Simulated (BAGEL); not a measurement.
**C2H2BN (SMILES B[C]C#N) at ROHF/6-31G(d) (density fitting with qzvpp-jkfit, spherical functions)**

What is the vertical electron affinity of C2H2BN at ROHF/6-31G* (density fitting with qzvpp-jkfit, spherical functions)? 

Program for the calculation: BAGEL 1.2.2.

22 further runs of the same task are left out: 1 that didn't finish, 21 set aside as unsound or not needed.

## Step 1: Starting point

The species is C2H2BN (6 atoms), meant as a triplet with charge 0. SMILES: `B[C]C#N`. Geometry: relaxed at GFN2-xTB.

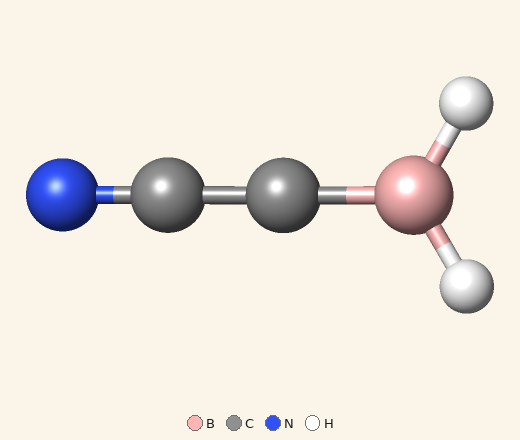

The structure, seen from a chosen angle (boron pink, carbon grey, nitrogen blue, hydrogen white).

## Step 2: A single-point energy at ROHF/6-31G(d) (density fitting with qzvpp-jkfit, spherical functions)

The input, hf.json:

```json
{ "bagel" : [

{
  "title" : "molecule",
  "basis" : "6-31gs.json",
  "df_basis" : "qzvpp-jkfit",
  "angstrom" : "true",
  "geometry" : [
    { "atom" : "B", "xyz" : [      -0.573930,       0.997560,      -0.188130 ] },
    { "atom" : "C", "xyz" : [       0.149480,      -0.256980,       0.044000 ] },
    { "atom" : "C", "xyz" : [       0.788000,      -1.365760,       0.256030 ] },
    { "atom" : "N", "xyz" : [       1.370220,      -2.382130,       0.449290 ] },
    { "atom" : "H", "xyz" : [      -0.992760,       1.252310,      -1.252840 ] },
    { "atom" : "H", "xyz" : [      -0.741000,       1.755000,       0.691650 ] }
  ]
},

{ "title" : "rohf", "nopen" : 2 },

{ "title" : "print", "file" : "orbitals.molden", "orbitals" : "true" }

]}
```

The basis set 6-31G* is read from a file made from the Basis Set Exchange's data (not shown).

Launch:

```bash
BAGEL_NUM_THREADS=1 BAGEL hf.json > hf.out
```

The program printed:

```text
* using 1 threads per process

  ===============================================================
  ===============================================================

  *** Geometry ***

  { "atom" : "B", "xyz" : [     -1.084571,      1.885115,     -0.355514 ] },
  { "atom" : "C", "xyz" : [      0.282476,     -0.485622,      0.083148 ] },
  { "atom" : "C", "xyz" : [      1.489104,     -2.580912,      0.483827 ] },
  { "atom" : "N", "xyz" : [      2.589341,     -4.501573,      0.849035 ] },
  { "atom" : "H", "xyz" : [     -1.876045,      2.366523,     -2.367524 ] },
  { "atom" : "H", "xyz" : [     -1.400287,      3.316469,      1.307029 ] },

  Number of auxiliary basis functions:      338

  Since a DF basis is specified, we compute 2- and 3-index integrals:
    o Being stored without compression. Storage requirement is 0.010 GB

  Number of basis functions:       60
  Number of electrons      :       26

    * METHOD: MOLECULE                             0.15

  *** Open-shell HF ***

  === Nuclear Repulsion ===
    74.5604095496

      * DIIS with orbital gradients will be used.

  === ROHF iteration (6-31gs.json) ===
      0       -155.72932958          0.04395840           0.05
      1       -155.76372443          0.04702379           0.05
      2       -155.74457579          0.04888264           0.05
      3       -155.90710535          0.00363824           0.04
      4       -155.90717971          0.00129912           0.04
      5       -155.90796020          0.00088822           0.04
      6       -155.90839826          0.00057418           0.04
      7       -155.90858336          0.00015518           0.05
      8       -155.90898614          0.00005812           0.05
      9       -155.90904476          0.00004031           0.05
     10       -155.90905228          0.00002104           0.05
     11       -155.90904523          0.00001049           0.05
     12       -155.90904917          0.00000614           0.06
     13       -155.90904978          0.00000303           0.05
     14       -155.90905068          0.00000121           0.06
     15       -155.90905082          0.00000043           0.05
     16       -155.90905053          0.00000020           0.05
     17       -155.90905052          0.00000011           0.04
     18       -155.90905046          0.00000005           0.04
     19       -155.90905047          0.00000002           0.04
     20       -155.90905045          0.00000001           0.04
     21       -155.90905045          0.00000001           0.04
    * SCF iteration converged.

    * S^2 (ROHF) is 2.0000

    * Permanent dipole moment:
           (    0.576839,    -1.006251,     0.191513) a.u.

    * METHOD: ROHF                                 1.13

    * METHOD: PRINT                                0.01

  ===============================================================
```

Run time: 1.4 s. Hardware: 1 thread of Intel Xeon Platinum 8375C at 2.90GHz (Ice Lake), shared host.

## Step 3: The doublet anion

The input, calc.json:

```json
{ "bagel" : [

{
  "title" : "molecule",
  "basis" : "6-31gs.json",
  "df_basis" : "qzvpp-jkfit",
  "angstrom" : true,
  "geometry" : [
    { "atom" : "B", "xyz" : [   -0.573930,    0.997560,   -0.188130 ] },
    { "atom" : "C", "xyz" : [    0.149480,   -0.256980,    0.044000 ] },
    { "atom" : "C", "xyz" : [    0.788000,   -1.365760,    0.256030 ] },
    { "atom" : "N", "xyz" : [    1.370220,   -2.382130,    0.449290 ] },
    { "atom" : "H", "xyz" : [   -0.992760,    1.252310,   -1.252840 ] },
    { "atom" : "H", "xyz" : [   -0.741000,    1.755000,    0.691650 ] }
  ]
},
{ "title" : "rohf", "charge" : -1, "nopen" : 1 },
{ "title" : "print", "file" : "orbitals.molden", "orbitals" : true }

]}
```

The basis set 6-31G* is read from a file made from the Basis Set Exchange's data (not shown).

Launch:

```bash
BAGEL_NUM_THREADS=1 BAGEL calc.json > calc.out
```

The program printed:

```text
* using 1 threads per process

  ===============================================================
  ===============================================================

  *** Geometry ***

  { "atom" : "B", "xyz" : [     -1.084571,      1.885115,     -0.355514 ] },
  { "atom" : "C", "xyz" : [      0.282476,     -0.485622,      0.083148 ] },
  { "atom" : "C", "xyz" : [      1.489104,     -2.580912,      0.483827 ] },
  { "atom" : "N", "xyz" : [      2.589341,     -4.501573,      0.849035 ] },
  { "atom" : "H", "xyz" : [     -1.876045,      2.366523,     -2.367524 ] },
  { "atom" : "H", "xyz" : [     -1.400287,      3.316469,      1.307029 ] },

  Number of auxiliary basis functions:      338

  Since a DF basis is specified, we compute 2- and 3-index integrals:
    o Being stored without compression. Storage requirement is 0.010 GB

  Number of basis functions:       60
  Number of electrons      :       26

    * METHOD: MOLECULE                             0.10

  *** Open-shell HF ***

  === Nuclear Repulsion ===
    74.5604095496

      * DIIS with orbital gradients will be used.

  === ROHF iteration (6-31gs.json) ===
      0       -155.75191111          0.04540234           0.04
      1       -155.86147253          0.03828177           0.04
      2       -155.87974083          0.03418617           0.04
      3       -155.95941846          0.00378784           0.04
      4       -155.96018125          0.00121040           0.03
      5       -155.96046957          0.00042093           0.04
      6       -155.96055421          0.00026000           0.04
      7       -155.96059856          0.00015794           0.04
      8       -155.96062818          0.00009199           0.04
      9       -155.96065029          0.00003420           0.04
     10       -155.96067528          0.00001841           0.04
     11       -155.96068400          0.00000940           0.04
     12       -155.96068284          0.00000418           0.04
     13       -155.96068319          0.00000164           0.04
     14       -155.96068345          0.00000069           0.04
     15       -155.96068351          0.00000029           0.04
     16       -155.96068354          0.00000020           0.04
     17       -155.96068355          0.00000012           0.04
     18       -155.96068355          0.00000007           0.04
     19       -155.96068357          0.00000003           0.04
     20       -155.96068358          0.00000002           0.04
     21       -155.96068359          0.00000001           0.04
    * SCF iteration converged.

    * S^2 (ROHF) is 0.7500

    * Permanent dipole moment:
           (    0.182675,    -0.320945,     0.062244) a.u.

    * METHOD: ROHF                                 0.89

    * METHOD: PRINT                                0.01

  ===============================================================
```

Run time: 1.1 s. Hardware: 1 thread of Intel Xeon Platinum 8375C at 2.90GHz (Ice Lake), shared host.

## Step 4: Outcome

Level: ROHF/6-31G* (density fitting with qzvpp-jkfit, spherical functions).

```
                                         quantity          value
                     triplet C2H2BN: total energy  -155.90905 Eh
                    triplet C2H2BN: dipole moment         2.99 D
                             triplet C2H2BN: ⟨S²⟩          2.000
                      doublet anion: total energy  -155.96068 Eh
                              doublet anion: ⟨S²⟩          0.750
vertical electron affinity (to the doublet anion)       1.405 eV
```

What this shows: At fixed nuclei the extra electron is bound by 1.41 eV (32 kcal/mol). The basis has no diffuse functions, so the error can be as large as this value.
